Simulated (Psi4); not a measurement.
# SiH2O2F2 (SMILES O[Si](O)(F)F): r2SCAN/def2-SVP

Aim: the energy change on altering one bond length of SiH2O2F2 at r2SCAN/def2-SVP, from 2 runs. Input form: a Python script.

The calculation is run with Psi4 1.11.

2 further runs of the same task are left out: 2 set aside as unsound or not needed.

### Step 1. The system as given

SiH2O2F2 has 7 atoms, charge 0, and is taken as a singlet. SMILES: `O[Si](O)(F)F`. The coordinates come from a PBE0-D4/def2-TZVP relaxation. This is one conformer, not always the lowest.

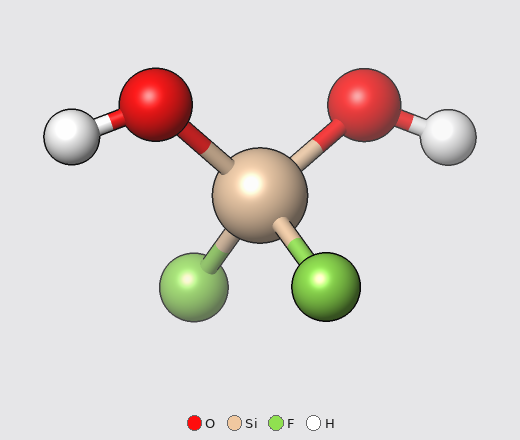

The structure, seen from a chosen angle (oxygen red, silicon light orange, fluorine green, hydrogen white).

### Step 2. Energy and gradient at r2SCAN/def2-SVP

Contents of run.py:

```python
import psi4

psi4.set_memory(1600000000)
psi4.set_num_threads(1)
psi4.set_output_file('run.log', False)

mol = psi4.geometry("""
0 1
O     -1.123000     0.443800     0.890500
Si    -0.011100    -0.018100    -0.177300
O      1.321200    -0.386600     0.646700
F     -0.483500    -1.262700    -1.033600
F      0.238000     1.131800    -1.236100
H     -1.829300     1.022300     0.602200
H      1.948900    -0.998500     0.262000
symmetry c1
no_reorient
no_com
""")

psi4.set_options(dict(puream=True, e_convergence=1e-09, d_convergence=1e-08, scf_type='pk', dft_radial_points=99, dft_spherical_points=590))

E, wfn = psi4.gradient("r2scan/def2-SVP", molecule=mol, return_wfn=True)
psi4.oeprop(wfn, "WIBERG_LOWDIN_INDICES", "DIPOLE", "QUADRUPOLE", title="R2SCAN")
print('gradient / Eh bohr^-1')
print(E.np.round(6))
print(f'energy = {wfn.energy():.10f} Eh')
```

Launch:

```
$ python run.py
```

run.log:

```text
[-0.00127919 -0.00053495 -0.01116375]
 [-0.00795707  0.00005687 -0.00879517]
 [ 0.00636998  0.01724376  0.01208245]
 [-0.00324092 -0.015922    0.01484314]
 [ 0.00410613 -0.00329062  0.00137377]
 [-0.00379556  0.00353119  0.00199979]]

    h
    h
    h

    -----------------------------------------------------------------------

    Memory:     1.5 GiB
    Threads:    1
                ecpint, einsums, f̶o̶r̶t̶e̶, gauxc, gcp, g̶d̶m̶a̶, geometric, g̶p̶u̶_̶d̶f̶c̶c̶,
                i̶n̶t̶e̶g̶r̶a̶t̶o̶r̶x̶x̶, i̶p̶i̶, libefp, m̶d̶i̶, m̶p̶2̶d̶, m̶r̶c̶c̶, ooo,
                o̶p̶e̶n̶f̶e̶r̶m̶i̶o̶n̶p̶s̶i̶4̶, pcmsolver, p̶s̶i̶4̶f̶o̶c̶k̶c̶i̶, p̶s̶i̶x̶a̶s̶,
                p̶y̶e̶i̶n̶s̶u̶m̶s̶, r̶e̶s̶p̶, s̶i̶m̶i̶n̶t̶, s̶n̶s̶m̶p̶2̶,
                v̶2̶r̶d̶m̶_̶c̶a̶s̶s̶c̶f̶

gradient() will perform analytic gradient computation.

   => Loading Basis Set <=

    Name: DEF2-SVP
    Role: ORBITAL
    Keyword: BASIS

         ---------------------------------------------------------
                                   SCF
                              RKS Reference
                        1 Threads,   1525 MiB Core
         ---------------------------------------------------------

  ==> Geometry <==

    Molecular point group: c1
    Full point group: C1

    Geometry (in Angstrom), charge = 0, multiplicity = 1:

       Center              X                  Y                   Z               Mass
    ------------   -----------------  -----------------  -----------------  -----------------
         O           -1.123000000000     0.443800000000     0.890500000000    15.994914619570
         SI          -0.011100000000    -0.018100000000    -0.177300000000    27.976926534650
         O            1.321200000000    -0.386600000000     0.646700000000    15.994914619570
         F           -0.483500000000    -1.262700000000    -1.033600000000    18.998403162730
         F            0.238000000000     1.131800000000    -1.236100000000    18.998403162730
         H           -1.829300000000     1.022300000000     0.602200000000     1.007825032230
         H            1.948900000000    -0.998500000000     0.262000000000     1.007825032230

  Running in c1 symmetry.

  Rotational constants: A =      0.13719  B =      0.13150  C =      0.12483 [cm^-1]
  Rotational constants: A =   4112.87127  B =   3942.19199  C =   3742.21709 [MHz]
  Nuclear repulsion =  270.470000707396764

  Charge       = 0
  Multiplicity = 1
  Electrons    = 50
  Nalpha       = 25
  Nbeta        = 25

  ==> Algorithm <==

  SCF Algorithm Type is PK.
  DIIS enabled.
  MOM disabled.
  Fractional occupation disabled.
  Guess Type is SAD.
  Energy threshold   = 1.00e-09
  Density threshold  = 1.00e-08
  Integral threshold = 1.00e-12

  ==> Primary Basis <==

  Basis Set: DEF2-SVP
    Blend: DEF2-SVP
    Number of shells: 38
    Number of basis functions: 84
    Number of Cartesian functions: 89
    Spherical Harmonics?: true
    Max angular momentum: 2

  ==> DFT Potential <==

   => LibXC <=

    Version 7.1.2

   => Composite Functional: R2SCAN <=

    r2SCAN Meta-GGA XC Functional  (0.1021/acs.jpclett.0c02405)

    Deriv               =              1
    GGA                 =           TRUE
    Meta                =           TRUE

    Exchange Hybrid     =          FALSE
    MP2 Hybrid          =          FALSE

   => Exchange Functionals <=

    1.0000   XC_MGGA_X_R2SCAN

   => Correlation Functionals <=

    1.0000   XC_MGGA_C_R2SCAN

   => LibXC Density Thresholds  <==

    XC_MGGA_C_R2SCAN:  1.00E-15
    XC_MGGA_X_R2SCAN:  1.00E-11

   => Molecular Quadrature <=

    Radial Scheme          =       TREUTLER
    Pruning Scheme         =           NONE
    Nuclear Scheme         =       TREUTLER

    Blocking Scheme        =         OCTREE
    BS radius alpha        =              1
    Pruning alpha          =              1
    Radial Points          =             99
    Spherical Points       =            590
    Total Points           =         390792
    Total Blocks           =           2837
    Max Points             =            256
    Max Functions          =             81
    Weights Tolerance      =       1.00E-15

  ==> Integral Setup <==

  Using in-core PK algorithm.
   Calculation information:
      Number of atoms:                   7
      Number of AO shells:              38
      Number of primitives:             76
      Number of atomic orbitals:        89
      Number of basis functions:        84

      Integral cutoff                 1.00e-12
      Number of threads:                 1

  Performing in-core PK
  Using 12748470 doubles for integral storage.
  We computed 247857 shell quartets total.
  Whereas there are 274911 unique shell quartets.

  ==> DiskJK: Disk-Based J/K Matrices <==

    J tasked:                  Yes
    K tasked:                   No
    wK tasked:                  No
    Memory [MiB]:              379
    Schwarz Cutoff:          1E-12

  Cached 33.3% of DFT collocation blocks in 0.572 [GiB].

  Minimum eigenvalue in the overlap matrix is 2.6034723905E-02.
  Reciprocal condition number of the overlap matrix is 6.4365535998E-03.
    Using symmetric orthogonalization.

  ==> Pre-Iterations <==

  SCF Guess: Superposition of Atomic Densities via on-the-fly atomic UHF (no occupation information).

   -------------------------
    Irrep   Nso     Nmo
   -------------------------
     A         84      84
   -------------------------
    Total      84      84
   -------------------------

  ==> Iterations <==

                        Total Energy        Delta E     RMS |[F,P]|

   @RKS iter SAD:  -640.02231292221984   -6.40022e+02   0.00000e+00
   @RKS iter   1:  -640.16947670291199   -1.47164e-01   1.16542e-02 ADIIS/DIIS
   @RKS iter   2:  -639.65991737370314    5.09559e-01   1.78103e-02 ADIIS/DIIS
   @RKS iter   3:  -640.49767991765964   -8.37763e-01   1.66245e-03 ADIIS/DIIS
   @RKS iter   4:  -640.50347541255019   -5.79549e-03   7.47315e-04 ADIIS/DIIS
   @RKS iter   5:  -640.50467446914683   -1.19906e-03   1.38476e-04 ADIIS/DIIS
   @RKS iter   6:  -640.50472754311090   -5.30740e-05   1.94751e-05 DIIS
   @RKS iter   7:  -640.50472860647767   -1.06337e-06   3.12010e-06 DIIS
   @RKS iter   8:  -640.50472863148786   -2.50102e-08   3.65612e-07 DIIS
   @RKS iter   9:  -640.50472863188065   -3.92788e-10   4.01001e-08 DIIS
   @RKS iter  10:  -640.50472863188077   -1.13687e-13   3.37626e-08 DIIS
   @RKS iter  11:  -640.50472863188361   -2.84217e-12   1.43851e-09 DIIS
  Energy and wave function converged.

  ==> Post-Iterations <==

   Electrons on quadrature grid:
      Ntotal   =   50.0000013292 ; deviation = 1.329e-06

    Orbital Energies [Eh]
    ---------------------

    Doubly Occupied:

       1A    -65.927346     2A    -24.491108     3A    -24.491030
       4A    -18.980503     5A    -18.980461     6A     -5.305007
       7A     -3.651278     8A     -3.651101     9A     -3.649052
      10A     -1.147462    11A     -1.125225    12A     -0.986261
      13A     -0.969883    14A     -0.568717    15A     -0.492724
      16A     -0.490710    17A     -0.455767    18A     -0.420460
      19A     -0.412175    20A     -0.394044    21A     -0.379491
      22A     -0.349443    23A     -0.335721    24A     -0.318100
      25A     -0.310803

    Virtual:

      26A      0.023394    27A      0.074171    28A      0.109587
      29A      0.134529    30A      0.165534    31A      0.180584
      32A      0.275005    33A      0.397051    34A      0.405973
      35A      0.445238    36A      0.481966    37A      0.533948
      38A      0.619295    39A      0.685468    40A      0.815586
      41A      0.826188    42A      0.828275    43A      0.933216
      44A      0.993572    45A      0.995440    46A      1.009918
      47A      1.090474    48A      1.137828    49A      1.169334
      50A      1.194210    51A      1.209753    52A      1.218867
      53A      1.257332    54A      1.330888    55A      1.400271
      56A      1.464284    57A      1.480493    58A      1.488681
      59A      1.615314    60A      1.713295    61A      1.720794
      62A      1.813957    63A      2.252235    64A      2.259027
      65A      2.652658    66A      2.694264    67A      2.810684
      68A      2.893540    69A      2.943529    70A      2.949541
      71A      3.026414    72A      3.035840    73A      3.039972
      74A      3.067170    75A      3.075022    76A      3.110401
      77A      3.162718    78A      3.256081    79A      3.269001
      80A      3.319256    81A      3.556381    82A      3.624160
      83A      3.716400    84A      3.749717

    Final Occupation by Irrep:
              A
    DOCC [    25 ]
    NA   [    25 ]
    NB   [    25 ]

  @RKS Final Energy:  -640.50472863188361

   => Energetics <=

    Nuclear Repulsion Energy =            270.4700007073967640
    One-Electron Energy =               -1426.9357958277762464
    Two-Electron Energy =                 575.8186191226312758
    DFT Exchange-Correlation Energy =     -59.8575526341354944
    Empirical Dispersion Energy =           0.0000000000000000
    VV10 Nonlocal Energy =                  0.0000000000000000
    Total Energy =                       -640.5047286318836086

Computation Completed

Properties will be evaluated at   0.000000,   0.000000,   0.000000 [a0]

Properties computed using the SCF density matrix

 Multipole Moments:

 ------------------------------------------------------------------------------------
     Multipole            Electronic (a.u.)      Nuclear  (a.u.)        Total (a.u.)
 ------------------------------------------------------------------------------------

 L = 1.  Multiply by 2.5417464519 to convert [e a0] to [Debye]
 Dipole X            :          1.2328117           -1.2466523           -0.0138406
 Dipole Y            :          1.7895280           -1.7954288           -0.0059008
 Dipole Z            :         18.3011080          -18.4204834           -0.1193754
 Magnitude           :                                                    0.1203198

 ------------------------------------------------------------------------------------

	total time  =         17 seconds =       0.28 minutes

         ------------------------------------------------------------
                                   SCF GRAD
         ------------------------------------------------------------

  ==> Geometry <==

    Molecular point group: c1
    Full point group: C1

    Geometry (in Angstrom), charge = 0, multiplicity = 1:

       Center              X                  Y                   Z               Mass
    ------------   -----------------  -----------------  -----------------  -----------------
         O           -1.123000000000     0.443800000000     0.890500000000    15.994914619570
         SI          -0.011100000000    -0.018100000000    -0.177300000000    27.976926534650
         O            1.321200000000    -0.386600000000     0.646700000000    15.994914619570
         F           -0.483500000000    -1.262700000000    -1.033600000000    18.998403162730
         F            0.238000000000     1.131800000000    -1.236100000000    18.998403162730
         H           -1.829300000000     1.022300000000     0.602200000000     1.007825032230
         H            1.948900000000    -0.998500000000     0.262000000000     1.007825032230

  Nuclear repulsion =  270.470000707396764

  ==> Basis Set <==

  Basis Set: DEF2-SVP
    Blend: DEF2-SVP
    Number of shells: 38
    Number of basis functions: 84
    Number of Cartesian functions: 89
    Spherical Harmonics?: true
    Max angular momentum: 2

  ==> DirectJKGrad: Integral-Direct SCF Gradients <==

    Gradient:                    1
    J tasked:                  Yes
    K tasked:                   No
    wK tasked:                  No
    Integrals threads:           1
    Schwarz Cutoff:          1E-12

  ==> DFT Potential <==

   => LibXC <=

    Version 7.1.2

   => Composite Functional: R2SCAN <=

    r2SCAN Meta-GGA XC Functional  (0.1021/acs.jpclett.0c02405)

    Deriv               =              1
    GGA                 =           TRUE
    Meta                =           TRUE

    Exchange Hybrid     =          FALSE
    MP2 Hybrid          =          FALSE

   => Exchange Functionals <=

    1.0000   XC_MGGA_X_R2SCAN

   => Correlation Functionals <=

    1.0000   XC_MGGA_C_R2SCAN

   => LibXC Density Thresholds  <==

    XC_MGGA_C_R2SCAN:  1.00E-15
    XC_MGGA_X_R2SCAN:  1.00E-11

   => Molecular Quadrature <=

    Radial Scheme          =       TREUTLER
    Pruning Scheme         =           NONE
    Nuclear Scheme         =       TREUTLER

    Blocking Scheme        =         OCTREE
    BS radius alpha        =              1
    Pruning alpha          =              1
    Radial Points          =             99
    Spherical Points       =            590
    Total Points           =         390792
    Total Blocks           =           2837
    Max Points             =            256
    Max Functions          =             81
    Weights Tolerance      =       1.00E-15

  -Total Gradient:
     Atom            X                  Y                   Z
    ------   -----------------  -----------------  -----------------
       1        0.005801927826    -0.001082811257    -0.010297410531
       2       -0.001279194249    -0.000534945789    -0.011163754310
       3       -0.007957065702     0.000056871331    -0.008795169576
       4        0.006369978848     0.017243758685     0.012082446835
       5       -0.003240922321    -0.015922002648     0.014843139449
       6        0.004106126754    -0.003290623366     0.001373765834
       7       -0.003795558884     0.003531191070     0.001999790478

	total time  =          2 seconds =       0.03 minutes

Properties will be evaluated at   0.000000,   0.000000,   0.000000 [a0]

Properties computed using the R2SCAN density matrix

 Multipole Moments:

 ------------------------------------------------------------------------------------
     Multipole            Electronic (a.u.)      Nuclear  (a.u.)        Total (a.u.)
 ------------------------------------------------------------------------------------

 L = 1.  Multiply by 2.5417464519 to convert [e a0] to [Debye]
 Dipole X            :          1.2328117           -1.2466523           -0.0138406
 Dipole Y            :          1.7895280           -1.7954288           -0.0059008
 Dipole Z            :         18.3011080          -18.4204834           -0.1193754
 Magnitude           :                                                    0.1203198

 L = 2.  Multiply by 1.3450342976 to convert [e a0^2] to [Debye ang]
 Quadrupole XX       :       -140.1647016          120.7505877          -19.4141138
 Quadrupole XY       :          9.6212874          -14.1685897           -4.5473023
 Quadrupole XZ       :         -1.2125689            0.4344282           -0.7781407
 Quadrupole YY       :       -133.4983014          109.6190946          -23.8792069
 Quadrupole YZ       :         -2.2272052            2.5549040            0.3276988
 Quadrupole ZZ       :       -149.0881993          121.1573790          -27.9308203
 Traceless XX        :          0.7523658            3.5749007            4.3272665
 Traceless YY        :          7.4187660           -7.5565925           -0.1378265
 Traceless ZZ        :         -8.1711318            3.9816919           -4.1894400

 ------------------------------------------------------------------------------------

  Wiberg Bond Indices using Orthogonal Lowdin Orbitals:

  Irrep: 1 Size: 7 x 7

                 1                   2                   3                   4                   5

    1     0.00000000000000     1.36983768529685     0.02855387844359     0.03240404953423     0.03703056909103
    2     1.36983768529685     0.00000000000000     1.36985699957827     1.31916090230307     1.31920900691567
    3     0.02855387844359     1.36985699957827     0.00000000000000     0.03702996783248     0.03239831665908
    4     0.03240404953423     1.31916090230307     0.03702996783248     0.00000000000000     0.03376255345175
    5     0.03703056909103     1.31920900691567     0.03239831665908     0.03376255345175     0.00000000000000
    6     1.12200817118501     0.07044552949199     0.00555598764205     0.00332062926664     0.00629384640028
    7     0.00555494133006     0.07045256892443     1.12210497290577     0.00629542450890     0.00332009566776

                 6                   7

    1     1.12200817118501     0.00555494133006
    2     0.07044552949199     0.07045256892443
    3     0.00555598764205     1.12210497290577
    4     0.00332062926664     0.00629542450890
    5     0.00629384640028     0.00332009566776
    6     0.00000000000000     0.00072815175559
    7     0.00072815175559     0.00000000000000

  Atomic Valences:

 #  #
 Irrep: 1
      1:    2.595389294880767
      2:    5.518962692510294
      3:    2.595500123061242
      4:    1.431973526897070
      5:    1.432014388185570
      6:    1.208352315741558
      7:    1.208456155092502
```

Standard output:

```text
gradient / Eh bohr^-1
[[ 5.8020e-03 -1.0830e-03 -1.0297e-02]
 [-1.2790e-03 -5.3500e-04 -1.1164e-02]
 [-7.9570e-03  5.7000e-05 -8.7950e-03]
 [ 6.3700e-03  1.7244e-02  1.2082e-02]
 [-3.2410e-03 -1.5922e-02  1.4843e-02]
 [ 4.1060e-03 -3.2910e-03  1.3740e-03]
 [-3.7960e-03  3.5310e-03  2.0000e-03]]
energy = -640.5047286319 Eh
```

It took 20 s on 1 thread of AMD EPYC 9R45 (Zen 5), shared host; peak memory 0.91 GiB.

(Part 1 of 2 ends here.)
